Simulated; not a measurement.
Run report: CH$_{4}$F$_{2}$OSi, molecular dynamics (part 1 of 2)

- system: CH$_{4}$F$_{2}$OSi
- method: RKS B3LYP-D4/def2-SVP

It belongs to a series of runs on one base structure; here: dynamics from the start. Figures and captions count atoms from 1; the log counts them from 0 in places.

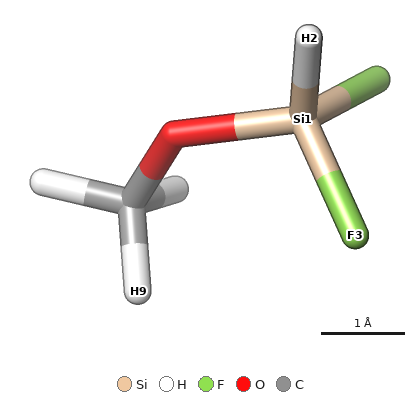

Figure 1. The structure as given in the input (stick view, seen at a tilt; atoms are numbered from 1 in the order of the input). Bond lengths as drawn: C–H 1.10 Å, C–O 1.42 Å, F–Si 1.61 to 1.62 Å, H–Si 1.47 Å and O–Si 1.63 Å.

## Input file
```yaml
crystal:
  periodic: [false, false, false]
  atoms:
    - { symbol: Si, position_ang: [0.056519, -0.020462, 0.229096] }
    - { symbol: H, position_ang: [0.903466, 0.616437, 1.24152] }
    - { symbol: F, position_ang: [0.926072, -0.401425, -1.077146] }
    - { symbol: F, position_ang: [-1.071462, 1.007694, -0.29929] }
    - { symbol: O, position_ang: [-0.640332, -1.348364, 0.866755] }
    - { symbol: C, position_ang: [-1.551142, -2.240931, 0.245862] }
    - { symbol: H, position_ang: [-1.949984, -2.918662, 1.014984] }
    - { symbol: H, position_ang: [-2.394249, -1.700021, -0.217017] }
    - { symbol: H, position_ang: [-1.048988, -2.844465, -0.529264] }
basis:
  gaussian: { orbitals: def2-SVP }
hamiltonian:
  xc: b3lyp
  dispersion: d4
md:
  timestep: 0.5
  n_steps: 150
  ensemble: nve
  temperature: 200.0
  initial_velocities: maxwell_boltzmann
  seed: 412150
```

Run on 2 threads of Arm Neoverse V2, 24 GiB of memory available, shared host.

Run as:
```bash
dft run input.yaml --threads 2 --pin off --max-ram 3072MiB --backend cpu --events-out ev --progress --plain --runs-dir out
```

## Output
```
Engine: dft, aarch64-unknown-linux-gnu
Functional definition: B3LYP
  parameter a0 = 0.2
  parameter ax = 0.72
  parameter ac = 0.81
  exchange = (1 - a0 - ax)*slater_x + ax*b88_x + a0*exact_x
  correlation = (1 - ac)*vwn_rpa_c + ac*lyp_c
963 factors; integrals over basis functions are off by at most 3.8e-4 eV
mean field evaluation 1: about -16449.9919 eV, gradient 5.9e1 eV
mean field evaluation 2: about -16442.3989 eV, gradient 9.0e1 eV
mean field evaluation 4: about -16456.1473 eV, gradient 3.6e0 eV
mean field evaluation 8: about -16456.1801 eV, gradient 1.9e-2 eV
mean field -16456.18009509 eV, -604.7534640949 hartree, gradient 6.5e-6 eV, S^2 0.000000; 0 other end points of the search recorded, 0 dependent functions left out
the calculation of the forces begins
reference -16456.18031824 eV, -604.7534722957 hartree; 25, 25 occupied and 69, 69 virtual orbitals, 963 factors
md step     0: t =     0.00 fs  T =   200.0 K  F+E_penalty+E_count = -16456.43508461 eV  E_kin = 0.180964 eV  conserved = -16456.25412061 eV  (25 SCF iters)
these checks for a lower state are left out or cut short: starts, cluster_reference, orbital_swaps, neighbouring_geometries, increment
963 factors; integrals over basis functions are off by at most 3.8e-4 eV
mean field evaluation 16: about -16456.1622 eV, gradient 7.4e-1 eV
mean field -16456.17461534 eV, -604.7532627181 hartree, gradient 7.4e-5 eV, S^2 0.000000; 0 other end points of the search recorded, 0 dependent functions left out
the calculation of the forces begins
reference -16456.17483864 eV, -604.7532709240 hartree; 25, 25 occupied and 69, 69 virtual orbitals, 963 factors
md step     1: t =     0.50 fs  T =   194.2 K  F+E_penalty+E_count = -16456.42973440 eV  E_kin = 0.175672 eV  conserved = -16456.25406258 eV  (26 SCF iters)
[... from here on the SCF iterations and repeated set-up lines of each step are left out, up to the last step ...]
md step     2: t =     1.00 fs  T =   177.9 K  F+E_penalty+E_count = -16456.41479918 eV  E_kin = 0.160986 eV  conserved = -16456.25381330 eV  (25 SCF iters)
md step     3: t =     1.50 fs  T =   155.7 K  F+E_penalty+E_count = -16456.39430084 eV  E_kin = 0.140857 eV  conserved = -16456.25344347 eV  (26 SCF iters)
md step     4: t =     2.00 fs  T =   133.7 K  F+E_penalty+E_count = -16456.37405253 eV  E_kin = 0.120960 eV  conserved = -16456.25309224 eV  (26 SCF iters)
md step     5: t =     2.50 fs  T =   117.8 K  F+E_penalty+E_count = -16456.35951429 eV  E_kin = 0.106607 eV  conserved = -16456.25290718 eV  (23 SCF iters)
md step     6: t =     3.00 fs  T =   111.2 K  F+E_penalty+E_count = -16456.35355723 eV  E_kin = 0.100594 eV  conserved = -16456.25296365 eV  (22 SCF iters)
md step     7: t =     3.50 fs  T =   112.8 K  F+E_penalty+E_count = -16456.35532772 eV  E_kin = 0.102108 eV  conserved = -16456.25322014 eV  (23 SCF iters)
md step     8: t =     4.00 fs  T =   118.6 K  F+E_penalty+E_count = -16456.36086116 eV  E_kin = 0.107315 eV  conserved = -16456.25354661 eV  (25 SCF iters)
md step     9: t =     4.50 fs  T =   123.0 K  F+E_penalty+E_count = -16456.36504763 eV  E_kin = 0.111249 eV  conserved = -16456.25379898 eV  (26 SCF iters)
md step    10: t =     5.00 fs  T =   121.5 K  F+E_penalty+E_count = -16456.36383864 eV  E_kin = 0.109950 eV  conserved = -16456.25388824 eV  (26 SCF iters)
md step    11: t =     5.50 fs  T =   112.6 K  F+E_penalty+E_count = -16456.35566338 eV  E_kin = 0.101860 eV  conserved = -16456.25380312 eV  (26 SCF iters)
md step    12: t =     6.00 fs  T =    97.3 K  F+E_penalty+E_count = -16456.34167090 eV  E_kin = 0.088079 eV  conserved = -16456.25359202 eV  (26 SCF iters)
md step    13: t =     6.50 fs  T =    79.2 K  F+E_penalty+E_count = -16456.32503247 eV  E_kin = 0.071703 eV  conserved = -16456.25332919 eV  (26 SCF iters)
md step    14: t =     7.00 fs  T =    62.7 K  F+E_penalty+E_count = -16456.30980003 eV  E_kin = 0.056713 eV  conserved = -16456.25308719 eV  (23 SCF iters)
md step    15: t =     7.50 fs  T =    51.8 K  F+E_penalty+E_count = -16456.29975592 eV  E_kin = 0.046834 eV  conserved = -16456.25292164 eV  (22 SCF iters)
md step    16: t =     8.00 fs  T =    49.3 K  F+E_penalty+E_count = -16456.29750787 eV  E_kin = 0.044641 eV  conserved = -16456.25286658 eV  (22 SCF iters)
md step    17: t =     8.50 fs  T =    56.4 K  F+E_penalty+E_count = -16456.30392600 eV  E_kin = 0.050992 eV  conserved = -16456.25293387 eV  (22 SCF iters)
md step    18: t =     9.00 fs  T =    71.6 K  F+E_penalty+E_count = -16456.31794287 eV  E_kin = 0.064829 eV  conserved = -16456.25311380 eV  (22 SCF iters)
md step    19: t =     9.50 fs  T =    92.1 K  F+E_penalty+E_count = -16456.33672023 eV  E_kin = 0.083347 eV  conserved = -16456.25337337 eV  (23 SCF iters)
md step    20: t =    10.00 fs  T =   113.3 K  F+E_penalty+E_count = -16456.35619574 eV  E_kin = 0.102540 eV  conserved = -16456.25365621 eV  (25 SCF iters)
md step    21: t =    10.50 fs  T =   130.5 K  F+E_penalty+E_count = -16456.37199905 eV  E_kin = 0.118111 eV  conserved = -16456.25388774 eV  (26 SCF iters)
md step    22: t =    11.00 fs  T =   140.0 K  F+E_penalty+E_count = -16456.38063645 eV  E_kin = 0.126646 eV  conserved = -16456.25399064 eV  (25 SCF iters)
md step    23: t =    11.50 fs  T =   140.1 K  F+E_penalty+E_count = -16456.38067692 eV  E_kin = 0.126762 eV  conserved = -16456.25391454 eV  (26 SCF iters)
md step    24: t =    12.00 fs  T =   132.4 K  F+E_penalty+E_count = -16456.37348152 eV  E_kin = 0.119811 eV  conserved = -16456.25367015 eV  (26 SCF iters)
md step    25: t =    12.50 fs  T =   121.2 K  F+E_penalty+E_count = -16456.36297621 eV  E_kin = 0.109631 eV  conserved = -16456.25334538 eV  (26 SCF iters)
md step    26: t =    13.00 fs  T =   111.8 K  F+E_penalty+E_count = -16456.35425733 eV  E_kin = 0.101178 eV  conserved = -16456.25307918 eV  (26 SCF iters)
md step    27: t =    13.50 fs  T =   108.8 K  F+E_penalty+E_count = -16456.35145083 eV  E_kin = 0.098454 eV  conserved = -16456.25299678 eV  (23 SCF iters)
md step    28: t =    14.00 fs  T =   113.5 K  F+E_penalty+E_count = -16456.35583175 eV  E_kin = 0.102696 eV  conserved = -16456.25313591 eV  (23 SCF iters)
md step    29: t =    14.50 fs  T =   123.6 K  F+E_penalty+E_count = -16456.36525222 eV  E_kin = 0.111826 eV  conserved = -16456.25342648 eV  (26 SCF iters)
md step    30: t =    15.00 fs  T =   134.2 K  F+E_penalty+E_count = -16456.37518670 eV  E_kin = 0.121451 eV  conserved = -16456.25373532 eV  (26 SCF iters)
md step    31: t =    15.50 fs  T =   140.2 K  F+E_penalty+E_count = -16456.38075354 eV  E_kin = 0.126815 eV  conserved = -16456.25393872 eV  (26 SCF iters)
md step    32: t =    16.00 fs  T =   137.8 K  F+E_penalty+E_count = -16456.37863126 eV  E_kin = 0.124657 eV  conserved = -16456.25397451 eV  (26 SCF iters)
md step    33: t =    16.50 fs  T =   126.2 K  F+E_penalty+E_count = -16456.36807118 eV  E_kin = 0.114221 eV  conserved = -16456.25385029 eV  (26 SCF iters)
md step    34: t =    17.00 fs  T =   107.5 K  F+E_penalty+E_count = -16456.35084354 eV  E_kin = 0.097223 eV  conserved = -16456.25362028 eV  (25 SCF iters)
md step    35: t =    17.50 fs  T =    85.2 K  F+E_penalty+E_count = -16456.33043517 eV  E_kin = 0.077080 eV  conserved = -16456.25335484 eV  (26 SCF iters)
md step    36: t =    18.00 fs  T =    63.9 K  F+E_penalty+E_count = -16456.31095604 eV  E_kin = 0.057837 eV  conserved = -16456.25311864 eV  (22 SCF iters)
md step    37: t =    18.50 fs  T =    47.7 K  F+E_penalty+E_count = -16456.29610736 eV  E_kin = 0.043148 eV  conserved = -16456.25295967 eV  (22 SCF iters)
md step    38: t =    19.00 fs  T =    39.2 K  F+E_penalty+E_count = -16456.28839840 eV  E_kin = 0.035492 eV  conserved = -16456.25290607 eV  (23 SCF iters)
md step    39: t =    19.50 fs  T =    39.5 K  F+E_penalty+E_count = -16456.28867742 eV  E_kin = 0.035711 eV  conserved = -16456.25296643 eV  (23 SCF iters)
md step    40: t =    20.00 fs  T =    47.4 K  F+E_penalty+E_count = -16456.29598944 eV  E_kin = 0.042860 eV  conserved = -16456.25312930 eV  (24 SCF iters)
md step    41: t =    20.50 fs  T =    60.1 K  F+E_penalty+E_count = -16456.30777208 eV  E_kin = 0.054410 eV  conserved = -16456.25336183 eV  (25 SCF iters)
md step    42: t =    21.00 fs  T =    73.8 K  F+E_penalty+E_count = -16456.32040337 eV  E_kin = 0.066795 eV  conserved = -16456.25360876 eV  (26 SCF iters)
md step    43: t =    21.50 fs  T =    84.3 K  F+E_penalty+E_count = -16456.33009064 eV  E_kin = 0.076291 eV  conserved = -16456.25379974 eV  (26 SCF iters)
md step    44: t =    22.00 fs  T =    88.5 K  F+E_penalty+E_count = -16456.33398276 eV  E_kin = 0.080117 eV  conserved = -16456.25386536 eV  (26 SCF iters)
md step    45: t =    22.50 fs  T =    85.6 K  F+E_penalty+E_count = -16456.33123007 eV  E_kin = 0.077464 eV  conserved = -16456.25376586 eV  (26 SCF iters)
md step    46: t =    23.00 fs  T =    77.4 K  F+E_penalty+E_count = -16456.32355023 eV  E_kin = 0.070030 eV  conserved = -16456.25352064 eV  (26 SCF iters)
md step    47: t =    23.50 fs  T =    68.1 K  F+E_penalty+E_count = -16456.31486572 eV  E_kin = 0.061646 eV  conserved = -16456.25321946 eV  (25 SCF iters)
md step    48: t =    24.00 fs  T =    62.9 K  F+E_penalty+E_count = -16456.30989310 eV  E_kin = 0.056901 eV  conserved = -16456.25299214 eV  (22 SCF iters)
md step    49: t =    24.50 fs  T =    65.4 K  F+E_penalty+E_count = -16456.31215589 eV  E_kin = 0.059210 eV  conserved = -16456.25294550 eV  (23 SCF iters)
md step    50: t =    25.00 fs  T =    76.6 K  F+E_penalty+E_count = -16456.32236886 eV  E_kin = 0.069265 eV  conserved = -16456.25310405 eV  (22 SCF iters)
md step    51: t =    25.50 fs  T =    93.6 K  F+E_penalty+E_count = -16456.33806620 eV  E_kin = 0.084668 eV  conserved = -16456.25339842 eV  (26 SCF iters)
md step    52: t =    26.00 fs  T =   111.6 K  F+E_penalty+E_count = -16456.35465329 eV  E_kin = 0.100948 eV  conserved = -16456.25370555 eV  (25 SCF iters)
md step    53: t =    26.50 fs  T =   125.3 K  F+E_penalty+E_count = -16456.36727093 eV  E_kin = 0.113356 eV  conserved = -16456.25391499 eV  (26 SCF iters)
md step    54: t =    27.00 fs  T =   131.0 K  F+E_penalty+E_count = -16456.37251701 eV  E_kin = 0.118547 eV  conserved = -16456.25397044 eV  (25 SCF iters)
md step    55: t =    27.50 fs  T =   127.6 K  F+E_penalty+E_count = -16456.36936385 eV  E_kin = 0.115487 eV  conserved = -16456.25387636 eV  (26 SCF iters)
md step    56: t =    28.00 fs  T =   116.6 K  F+E_penalty+E_count = -16456.35913873 eV  E_kin = 0.105459 eV  conserved = -16456.25367965 eV  (26 SCF iters)
md step    57: t =    28.50 fs  T =   101.0 K  F+E_penalty+E_count = -16456.34483232 eV  E_kin = 0.091389 eV  conserved = -16456.25344286 eV  (26 SCF iters)
md step    58: t =    29.00 fs  T =    85.0 K  F+E_penalty+E_count = -16456.33012261 eV  E_kin = 0.076897 eV  conserved = -16456.25322588 eV  (26 SCF iters)
md step    59: t =    29.50 fs  T =    72.2 K  F+E_penalty+E_count = -16456.31841664 eV  E_kin = 0.065341 eV  conserved = -16456.25307563 eV  (23 SCF iters)
md step    60: t =    30.00 fs  T =    65.3 K  F+E_penalty+E_count = -16456.31208615 eV  E_kin = 0.059064 eV  conserved = -16456.25302203 eV  (23 SCF iters)
md step    61: t =    30.50 fs  T =    65.1 K  F+E_penalty+E_count = -16456.31197802 eV  E_kin = 0.058902 eV  conserved = -16456.25307601 eV  (22 SCF iters)
md step    62: t =    31.00 fs  T =    70.7 K  F+E_penalty+E_count = -16456.31724141 eV  E_kin = 0.064014 eV  conserved = -16456.25322723 eV  (25 SCF iters)
md step    63: t =    31.50 fs  T =    79.6 K  F+E_penalty+E_count = -16456.32550762 eV  E_kin = 0.072066 eV  conserved = -16456.25344197 eV  (23 SCF iters)
md step    64: t =    32.00 fs  T =    88.2 K  F+E_penalty+E_count = -16456.33344855 eV  E_kin = 0.079785 eV  conserved = -16456.25366375 eV  (26 SCF iters)
md step    65: t =    32.50 fs  T =    92.7 K  F+E_penalty+E_count = -16456.33768694 eV  E_kin = 0.083865 eV  conserved = -16456.25382154 eV  (26 SCF iters)
md step    66: t =    33.00 fs  T =    90.7 K  F+E_penalty+E_count = -16456.33590949 eV  E_kin = 0.082060 eV  conserved = -16456.25384971 eV  (25 SCF iters)
md step    67: t =    33.50 fs  T =    81.9 K  F+E_penalty+E_count = -16456.32786058 eV  E_kin = 0.074142 eV  conserved = -16456.25371815 eV  (26 SCF iters)
md step    68: t =    34.00 fs  T =    68.9 K  F+E_penalty+E_count = -16456.31576298 eV  E_kin = 0.062306 eV  conserved = -16456.25345724 eV  (26 SCF iters)
md step    69: t =    34.50 fs  T =    56.0 K  F+E_penalty+E_count = -16456.30379251 eV  E_kin = 0.050631 eV  conserved = -16456.25316148 eV  (23 SCF iters)
md step    70: t =    35.00 fs  T =    48.2 K  F+E_penalty+E_count = -16456.29660230 eV  E_kin = 0.043650 eV  conserved = -16456.25295280 eV  (23 SCF iters)
md step    71: t =    35.50 fs  T =    49.2 K  F+E_penalty+E_count = -16456.29745538 eV  E_kin = 0.044535 eV  conserved = -16456.25292076 eV  (23 SCF iters)
md step    72: t =    36.00 fs  T =    59.4 K  F+E_penalty+E_count = -16456.30686296 eV  E_kin = 0.053788 eV  conserved = -16456.25307546 eV  (23 SCF iters)
md step    73: t =    36.50 fs  T =    76.3 K  F+E_penalty+E_count = -16456.32242614 eV  E_kin = 0.069081 eV  conserved = -16456.25334521 eV  (23 SCF iters)
md step    74: t =    37.00 fs  T =    95.4 K  F+E_penalty+E_count = -16456.33991285 eV  E_kin = 0.086292 eV  conserved = -16456.25362066 eV  (26 SCF iters)
md step    75: t =    37.50 fs  T =   111.8 K  F+E_penalty+E_count = -16456.35494017 eV  E_kin = 0.101133 eV  conserved = -16456.25380735 eV  (26 SCF iters)
md step    76: t =    38.00 fs  T =   122.2 K  F+E_penalty+E_count = -16456.36445114 eV  E_kin = 0.110591 eV  conserved = -16456.25386030 eV  (26 SCF iters)
md step    77: t =    38.50 fs  T =   125.6 K  F+E_penalty+E_count = -16456.36745732 eV  E_kin = 0.113671 eV  conserved = -16456.25378625 eV  (26 SCF iters)
md step    78: t =    39.00 fs  T =   123.1 K  F+E_penalty+E_count = -16456.36498157 eV  E_kin = 0.111355 eV  conserved = -16456.25362625 eV  (25 SCF iters)
md step    79: t =    39.50 fs  T =   117.2 K  F+E_penalty+E_count = -16456.35944443 eV  E_kin = 0.106010 eV  conserved = -16456.25343476 eV  (25 SCF iters)
md step    80: t =    40.00 fs  T =   111.1 K  F+E_penalty+E_count = -16456.35381303 eV  E_kin = 0.100549 eV  conserved = -16456.25326407 eV  (26 SCF iters)
md step    81: t =    40.50 fs  T =   107.9 K  F+E_penalty+E_count = -16456.35076303 eV  E_kin = 0.097608 eV  conserved = -16456.25315552 eV  (23 SCF iters)
md step    82: t =    41.00 fs  T =   109.3 K  F+E_penalty+E_count = -16456.35200670 eV  E_kin = 0.098872 eV  conserved = -16456.25313491 eV  (23 SCF iters)
md step    83: t =    41.50 fs  T =   115.7 K  F+E_penalty+E_count = -16456.35787226 eV  E_kin = 0.104663 eV  conserved = -16456.25320919 eV  (25 SCF iters)
md step    84: t =    42.00 fs  T =   125.8 K  F+E_penalty+E_count = -16456.36718958 eV  E_kin = 0.113824 eV  conserved = -16456.25336545 eV  (26 SCF iters)
md step    85: t =    42.50 fs  T =   137.0 K  F+E_penalty+E_count = -16456.37751364 eV  E_kin = 0.123945 eV  conserved = -16456.25356836 eV  (26 SCF iters)
md step    86: t =    43.00 fs  T =   145.8 K  F+E_penalty+E_count = -16456.38569734 eV  E_kin = 0.131933 eV  conserved = -16456.25376448 eV  (26 SCF iters)
md step    87: t =    43.50 fs  T =   149.0 K  F+E_penalty+E_count = -16456.38874668 eV  E_kin = 0.134855 eV  conserved = -16456.25389171 eV  (26 SCF iters)
md step    88: t =    44.00 fs  T =   144.7 K  F+E_penalty+E_count = -16456.38478657 eV  E_kin = 0.130888 eV  conserved = -16456.25389893 eV  (25 SCF iters)
md step    89: t =    44.50 fs  T =   132.7 K  F+E_penalty+E_count = -16456.37383437 eV  E_kin = 0.120065 eV  conserved = -16456.25376936 eV  (26 SCF iters)
md step    90: t =    45.00 fs  T =   115.5 K  F+E_penalty+E_count = -16456.35802877 eV  E_kin = 0.104493 eV  conserved = -16456.25353612 eV  (26 SCF iters)
md step    91: t =    45.50 fs  T =    97.0 K  F+E_penalty+E_count = -16456.34108883 eV  E_kin = 0.087812 eV  conserved = -16456.25327718 eV  (26 SCF iters)
md step    92: t =    46.00 fs  T =    81.8 K  F+E_penalty+E_count = -16456.32709738 eV  E_kin = 0.074012 eV  conserved = -16456.25308521 eV  (23 SCF iters)
md step    93: t =    46.50 fs  T =    73.0 K  F+E_penalty+E_count = -16456.31907323 eV  E_kin = 0.066047 eV  conserved = -16456.25302582 eV  (23 SCF iters)
md step    94: t =    47.00 fs  T =    71.7 K  F+E_penalty+E_count = -16456.31796183 eV  E_kin = 0.064853 eV  conserved = -16456.25310865 eV  (23 SCF iters)
md step    95: t =    47.50 fs  T =    76.5 K  F+E_penalty+E_count = -16456.32248238 eV  E_kin = 0.069196 eV  conserved = -16456.25328595 eV  (22 SCF iters)
md step    96: t =    48.00 fs  T =    84.4 K  F+E_penalty+E_count = -16456.32983865 eV  E_kin = 0.076356 eV  conserved = -16456.25348233 eV  (26 SCF iters)
md step    97: t =    48.50 fs  T =    92.0 K  F+E_penalty+E_count = -16456.33688386 eV  E_kin = 0.083256 eV  conserved = -16456.25362800 eV  (25 SCF iters)
md step    98: t =    49.00 fs  T =    96.7 K  F+E_penalty+E_count = -16456.34121719 eV  E_kin = 0.087534 eV  conserved = -16456.25368287 eV  (26 SCF iters)
md step    99: t =    49.50 fs  T =    97.5 K  F+E_penalty+E_count = -16456.34183914 eV  E_kin = 0.088197 eV  conserved = -16456.25364201 eV  (25 SCF iters)
md step   100: t =    50.00 fs  T =    94.8 K  F+E_penalty+E_count = -16456.33926306 eV  E_kin = 0.085735 eV  conserved = -16456.25352763 eV  (26 SCF iters)
md step   101: t =    50.50 fs  T =    90.4 K  F+E_penalty+E_count = -16456.33518533 eV  E_kin = 0.081807 eV  conserved = -16456.25337801 eV  (26 SCF iters)
md step   102: t =    51.00 fs  T =    86.9 K  F+E_penalty+E_count = -16456.33189070 eV  E_kin = 0.078655 eV  conserved = -16456.25323594 eV  (26 SCF iters)
md step   103: t =    51.50 fs  T =    86.7 K  F+E_penalty+E_count = -16456.33157225 eV  E_kin = 0.078432 eV  conserved = -16456.25314044 eV  (26 SCF iters)
md step   104: t =    52.00 fs  T =    91.3 K  F+E_penalty+E_count = -16456.33571033 eV  E_kin = 0.082591 eV  conserved = -16456.25311900 eV  (22 SCF iters)
md step   105: t =    52.50 fs  T =   101.1 K  F+E_penalty+E_count = -16456.34462991 eV  E_kin = 0.091447 eV  conserved = -16456.25318290 eV  (23 SCF iters)
md step   106: t =    53.00 fs  T =   114.9 K  F+E_penalty+E_count = -16456.35732318 eV  E_kin = 0.104000 eV  conserved = -16456.25332337 eV  (22 SCF iters)
md step   107: t =    53.50 fs  T =   130.5 K  F+E_penalty+E_count = -16456.37159645 eV  E_kin = 0.118086 eV  conserved = -16456.25351027 eV  (26 SCF iters)
md step   108: t =    54.00 fs  T =   144.6 K  F+E_penalty+E_count = -16456.38455327 eV  E_kin = 0.130857 eV  conserved = -16456.25369651 eV  (26 SCF iters)
md step   109: t =    54.50 fs  T =   154.2 K  F+E_penalty+E_count = -16456.39334415 eV  E_kin = 0.139517 eV  conserved = -16456.25382757 eV  (26 SCF iters)
md step   110: t =    55.00 fs  T =   157.1 K  F+E_penalty+E_count = -16456.39601157 eV  E_kin = 0.142152 eV  conserved = -16456.25385961 eV  (26 SCF iters)
md step   111: t =    55.50 fs  T =   152.9 K  F+E_penalty+E_count = -16456.39215341 eV  E_kin = 0.138375 eV  conserved = -16456.25377887 eV  (26 SCF iters)
md step   112: t =    56.00 fs  T =   143.1 K  F+E_penalty+E_count = -16456.38311301 eV  E_kin = 0.129501 eV  conserved = -16456.25361244 eV  (26 SCF iters)
md step   113: t =    56.50 fs  T =   130.5 K  F+E_penalty+E_count = -16456.37154186 eV  E_kin = 0.118121 eV  conserved = -16456.25342132 eV  (26 SCF iters)
md step   114: t =    57.00 fs  T =   118.5 K  F+E_penalty+E_count = -16456.36045352 eV  E_kin = 0.107178 eV  conserved = -16456.25327529 eV  (25 SCF iters)
```
